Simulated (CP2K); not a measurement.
**[HF2]− (SMILES F[H-]F) at MNDO**

Aim: the vertical electron affinity of [HF2]− at MNDO, from 2 runs. 

The results are computed with CP2K 2026.2.

5 further runs of the same task are left out: 1 that didn't finish, 4 set aside as unsound or not needed.

**1. The molecule**

[HF2]− has 3 atoms, charge -1, and is taken as a singlet. SMILES: `F[H-]F`. The coordinates come from a PBE0-D4/def2-TZVPD relaxation.

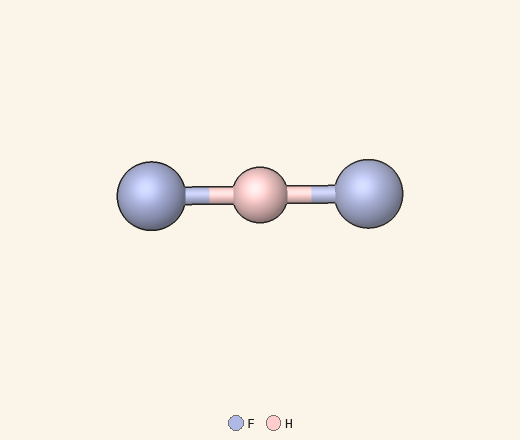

Viewed from a chosen angle; fluorine light blue, hydrogen pink.

**2. Energy and forces at MNDO**

qs.inp reads:

```
&GLOBAL
    PROJECT_NAME qs
    RUN_TYPE ENERGY_FORCE
    PRINT_LEVEL MEDIUM
&END GLOBAL
&FORCE_EVAL
    METHOD Quickstep
    &DFT
        CHARGE -1
        MULTIPLICITY 1
        &QS
            METHOD MNDO
            EPS_DEFAULT 1.0E-10
            &SE
                &COULOMB
                    CUTOFF [angstrom] 50
                    RC_RANGE [angstrom] 0
                &END COULOMB
                &EXCHANGE
                    CUTOFF [angstrom] 50
                    RC_RANGE [angstrom] 0
                &END EXCHANGE
            &END SE
        &END QS
        &POISSON
            PERIODIC NONE
            POISSON_SOLVER ANALYTIC
        &END POISSON
        &SCF
            SCF_GUESS ATOMIC
            EPS_SCF 1.0E-06
            MAX_SCF 80
            &DIAGONALIZATION
                ALGORITHM STANDARD
            &END DIAGONALIZATION
            &MIXING
                METHOD DIRECT_P_MIXING
                ALPHA 0.4
            &END MIXING
        &END SCF
        &PRINT
            &MOMENTS
                PERIODIC F
                REFERENCE COM
                MAX_MOMENT 1
            &END MOMENTS
            &MO ON
                ENERGIES T
                OCCUPATION_NUMBERS T
                NDIGITS 6
                &EACH
                    QS_SCF 0
                &END EACH
                ADD_LAST NUMERIC
            &END MO
            &HIRSHFELD OFF
            &END HIRSHFELD
        &END PRINT
    &END DFT
    &SUBSYS
        &CELL
            ABC [angstrom] 11.9 10.7 11
            PERIODIC NONE
        &END CELL
        &COORD
            F     -0.973200     0.344400    -0.491000
            H      0.000000     0.000000     0.000000
            F      0.973200    -0.344400     0.491000
        &END COORD
        &TOPOLOGY
            &CENTER_COORDINATES
            &END CENTER_COORDINATES
        &END TOPOLOGY
    &END SUBSYS
    &PRINT
        &FORCES ON
        &END FORCES
    &END PRINT
&END FORCE_EVAL
```

Started as:

```console
$ OMP_NUM_THREADS=1 cp2k.psmp -i qs.inp > qs.out 2>&1
```

Log:

```text
CP2K| version string:                                       CP2K version 2026.2
 CP2K| Input file name                                                    qs.inp

 GLOBAL| Basis set file name                                           BASIS_SET
 GLOBAL| Potential file name                                           POTENTIAL
 GLOBAL| Coordinate file name                                      __STD_INPUT__
 GLOBAL| Method name                                                        CP2K
 GLOBAL| Project name                                                         qs
 GLOBAL| Run type                                                   ENERGY_FORCE
 GLOBAL| FFT library                                                       FFTW3
 GLOBAL| Diagonalization library                                       ScaLAPACK
 GLOBAL| Global print level                                               MEDIUM
 GLOBAL| Total number of message passing processes                             1
 GLOBAL| Number of threads for this process                                    1
 GLOBAL| CPU model name                                                  UNKNOWN

 CELL| Volume [angstrom^3]:                                          1400.630000
 CELL| Vector a [angstrom]:      11.900     0.000     0.000   |a| =    11.900000
 CELL| Vector b [angstrom]:       0.000    10.700     0.000   |b| =    10.700000
 CELL| Vector c [angstrom]:       0.000     0.000    11.000   |c| =    11.000000
 CELL| Angle (b,c), alpha [degree]:                                    90.000000
 CELL| Angle (a,c), beta  [degree]:                                    90.000000
 CELL| Angle (a,b), gamma [degree]:                                    90.000000
 CELL| Numerically orthorhombic:                                             YES
 CELL| Periodicity                                                          NONE

 GENERATE|  Preliminary Number of Bonds generated:                             0
 GENERATE|  Achieved consistency in connectivity generation.

                                   2008 - 2015

 SEMIEMPIRICAL|                             Coulomb Integral cutoff/taper values
 SEMIEMPIRICAL| Cutoff [a.u.]                                             94.486
 SEMIEMPIRICAL| Taper  [a.u.]                                             94.486
 SEMIEMPIRICAL| Range  [a.u.]                                              0.000

 SEMIEMPIRICAL|                            Exchange Integral cutoff/taper values
 SEMIEMPIRICAL| Cutoff [a.u.]                                             94.486
 SEMIEMPIRICAL| Taper  [a.u.]                                             94.486
 SEMIEMPIRICAL| Range  [a.u.]                                              0.000

 ATOMIC KIND INFORMATION

  1. Atomic kind: F                                     Number of atoms:       2

     Orbital Basis Set                                           Fluorine_STO-6G

       Number of orbital shell sets:                                           2
       Number of orbital shells:                                               2
       Number of primitive Cartesian functions:                               12
       Number of Cartesian basis functions:                                    4
       Number of spherical basis functions:                                    4
       Norm type:                                                              2

     AE Potential information for                                       Fluorine
       Gaussian exponent of the core charge distribution:               3.858025
       Electronic configuration (s p d ...):                       2   5   0   0

  2. Atomic kind: H                                     Number of atoms:       1

     Orbital Basis Set                                           Hydrogen_STO-6G

       Number of orbital shell sets:                                           1
       Number of orbital shells:                                               1
       Number of primitive Cartesian functions:                                6
       Number of Cartesian basis functions:                                    1
       Number of spherical basis functions:                                    1
       Norm type:                                                              2

     AE Potential information for                                       Hydrogen
       Gaussian exponent of the core charge distribution:              12.500000
       Electronic configuration (s p d ...):                       1   0   0   0

 MOLECULE KIND INFORMATION

 All atoms are their own molecule, skipping detailed information

 TOTAL NUMBERS AND MAXIMUM NUMBERS

  Total number of            - Atomic kinds:                                   2
                             - Atoms:                                          3
                             - Shell sets:                                     5
                             - Shells:                                         5
                             - Primitive Cartesian functions:                 30
                             - Cartesian basis functions:                      9
                             - Spherical basis functions:                      9

  Maximum angular momentum of the orbital basis functions:                     1

 MODULE QUICKSTEP: ATOMIC COORDINATES IN ANGSTROM

   Atom Kind Element         X             Y             Z       Z(eff)     Mass
      1    1 F     9      4.976800      5.694400      5.009000   7.0000  18.9984
      2    2 H     1      5.950000      5.350000      5.500000   1.0000   1.0079
      3    1 F     9      6.923200      5.005600      5.991000   7.0000  18.9984

 SCF PARAMETERS         Density guess:                                    ATOMIC
                        --------------------------------------------------------
                        max_scf:                                              80
                        max_scf_history:                                       0
                        max_diis:                                              4
                        --------------------------------------------------------
                        eps_scf:                                        1.00E-06
                        eps_scf_history:                                0.00E+00
                        eps_diis:                                       1.00E-01
                        eps_eigval:                                     1.00E-05
                        --------------------------------------------------------
                        level_shift [a.u.]:                             0.000000
                        --------------------------------------------------------
                        Mixing method:                           DIRECT_P_MIXING
                        --------------------------------------------------------
                        No outer SCF

 PW_GRID| Information for grid number                                          1
 PW_GRID| Cutoff [a.u.]                                                      1.0
 PW_GRID| spherical cutoff:                                                   NO
 PW_GRID|   Bounds   1             -6       5                Points:          12
 PW_GRID|   Bounds   2             -4       4                Points:           9
 PW_GRID|   Bounds   3             -4       4                Points:           9
 PW_GRID| Volume element (a.u.^3)   9.724         Volume (a.u.^3)      9451.9199
 PW_GRID| Grid span                                                    FULLSPACE

 POISSON| Solver                                                        ANALYTIC
 POISSON| Periodicity                                                       NONE

 Extrapolation method: initial_guess

 Number of electrons:                                                         16
 Number of occupied orbitals:                                                  8
 Number of molecular orbitals:                                                 8

 Number of orbital functions:                                                  9
 Number of independent orbital functions:                                      9

 SCF WAVEFUNCTION OPTIMIZATION

  Step     Update method      Time    Convergence         Total energy    Change
  ------------------------------------------------------------------------------
     1 P_Mix/Diag. 0.40E+00    0.0     0.64203861       -34.5902426750 -3.46E+01
     2 P_Mix/Diag. 0.40E+00    0.0     0.32396863       -35.0204607915 -4.30E-01
     3 P_Mix/Diag. 0.40E+00    0.0     0.18895847       -35.3064798980 -2.86E-01
     4 P_Mix/Diag. 0.40E+00    0.0     0.12243031       -35.4893979375 -1.83E-01
     5 P_Mix/Diag. 0.40E+00    0.0     0.07954497       -35.6038021509 -1.14E-01
     6 DIIS/Diag.  0.85E-02    0.0     0.06326530       -35.6744058375 -7.06E-02
     7 DIIS/Diag.  0.24E-03    0.0     0.00131162       -35.7842707602 -1.10E-01
     8 DIIS/Diag.  0.32E-03    0.0     0.00069926       -35.7842706548  1.05E-07
     9 DIIS/Diag.  0.19E-04    0.0     0.00004202       -35.7842709015 -2.47E-07
    10 DIIS/Diag.  0.16E-05    0.0     0.00000367       -35.7842709024 -8.72E-10
    11 DIIS/Diag.  0.45E-08    0.0     0.00000001       -35.7842709024 -5.62E-12

  *** SCF run converged in    11 steps ***

  Core-core repulsion energy [eV]:                            432.96590731959026
  Core Hamiltonian energy [eV]:                             -1747.52786682799365
  Two-electron integral energy [eV]:                          681.64485591246159
  Electronic energy [eV]:                                   -1406.70543887176268

  Total energy [eV]:                                         -973.73953155217248

  Atomic reference energy [eV]:                               969.17149010843502
  Heat of formation [kcal/mol]:                              -105.34154655759674

 MO| EIGENVALUES AND OCCUPATION NUMBERS
 MO|
 MO|  Index      Eigenvalue [a.u.]        Eigenvalue [eV]             Occupation
 MO|      1              -1.246353             -33.914993               2.000000
 MO|      2              -1.075845             -29.275223               2.000000
 MO|      3              -0.358188              -9.746798               2.000000
 MO|      4              -0.214350              -5.832773               2.000000
 MO|      5              -0.214350              -5.832773               2.000000
 MO|      6              -0.212444              -5.780896               2.000000
 MO|      7              -0.212444              -5.780896               2.000000
 MO|      8              -0.178803              -4.865485               2.000000
 MO| Sum:                                                              16.000000
 MO| E(Fermi):           -0.178803 a.u.         -4.865485 eV

 POPULATION ANALYSIS

  # Atom   Element   Kind        Atomic population                    Net charge
       1      F         1                 7.667189                     -0.667189
       3      F         1                 7.667189                     -0.667189
       2      H         2                 0.665622                      0.334378
 # Total charge                          16.000000                     -1.000000

 SE_DIPOLE| Dipole type                                             non-periodic
 SE_DIPOLE| Moment [a.u.]          -0.00000000       0.00000000      -0.00000000
 SE_DIPOLE| Moment [Debye]         -0.00000000       0.00000000      -0.00000000
 SE_DIPOLE| Derivative [a.u.]       0.00000000       0.00000000       0.00000000

 ENERGY| Total FORCE_EVAL ( QS ) energy [hartree]            -35.784270902398816

 FORCES| Atomic forces [hartree/bohr]
 FORCES|   Atom     x               y               z               |f|
 FORCES|      1 -4.94338147E-04  1.74938407E-04 -2.49404059E-04   5.80668610E-04
 FORCES|      2  3.33066907E-16 -3.05311332E-16  2.77555756E-16   5.30269528E-16
 FORCES|      3  4.94338147E-04 -1.74938407E-04  2.49404059E-04   5.80668610E-04
 FORCES| Sum    -1.11022302E-16 -8.32667268E-17 -1.66533454E-16
 FORCES| Total atomic force                                       2.16777975E-16

 MEMORY| Estimated peak process memory [MiB]                                 138

 -------------------------------------------------------------------------------
 ----                             MULTIGRID INFO                            ----
 -------------------------------------------------------------------------------
 total grid count     :           342              cutoff [a.u.]            1.00

 -------------------------------------------------------------------------------
 -                                                                             -
 -                                T I M I N G                                  -
 -                                                                             -
 -------------------------------------------------------------------------------
 SUBROUTINE                       CALLS  ASD         SELF TIME        TOTAL TIME
                                MAXIMUM       AVERAGE  MAXIMUM  AVERAGE  MAXIMUM
 CP2K                                 1  1.0    0.002    0.002    0.015    0.015
 qs_forces                            1  2.0    0.000    0.000    0.010    0.010
 qs_energies                          1  3.0    0.000    0.000    0.009    0.009
 scf_env_do_scf                       1  4.0    0.000    0.000    0.009    0.009
 scf_env_do_scf_inner_loop           11  5.0    0.000    0.000    0.009    0.009
 qs_scf_new_mos                      11  6.0    0.000    0.000    0.006    0.006
 calculate_dm_sparse                 11  7.0    0.000    0.000    0.003    0.003
 cp_dbcsr_plus_fm_fm_t               11  8.0    0.000    0.000    0.003    0.003
 dbcsr_multiply_generic              11  9.0    0.000    0.000    0.003    0.003
 qs_init_subsys                       1  2.0    0.000    0.000    0.002    0.002
 rebuild_ks_matrix                   12  6.8    0.000    0.000    0.002    0.002
 build_se_fock_matrix                12  7.8    0.000    0.000    0.002    0.002
 qs_ks_update_qs_env                 11  6.0    0.000    0.000    0.002    0.002
 build_fock_matrix_coulomb           12  8.8    0.000    0.000    0.002    0.002
 make_m2s                            22 10.0    0.000    0.000    0.001    0.001
 -------------------------------------------------------------------------------

 -------------------------------------------------------------------------------
```

It took 0.2 s on 1 thread of Arm Neoverse V2, shared host.

[end of part 1 of 2]
